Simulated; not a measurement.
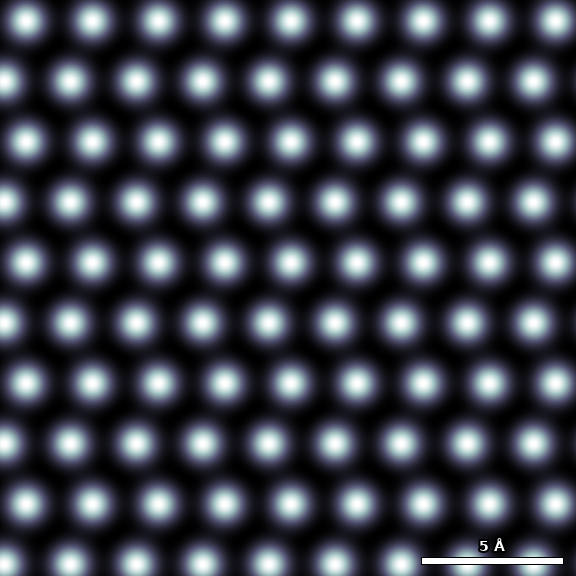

iDPC-like image of Os (P6_3/mmc, No. 194) along [100]. Simulated as the projected potential of neutral atoms (B = 0.8 Å²) blurred by a 0.94 Å probe, the thin-sample limit of integrated differential phase contrast. Atomic positions: the geometry relaxed at fixed volume with DFT r2SCAN, scalar-relativistic, plane waves, PAW.

> Interpret the image.

The columns repeat on a rectangular net of 2.37 × 4.32 Å (plane group p2mg). All columns are alike (Os). The shortest distance between visible columns is 2.30 Å in projection. Along the beam the structure repeats every 2.74 Å (by the cell; the image doesn't show it).

Timing: a run of the r2SCAN fixed-volume relaxation behind this (2 atoms in its input) took 9.3 s (wall time) on 2 threads (processor not recorded). The program was a development build.
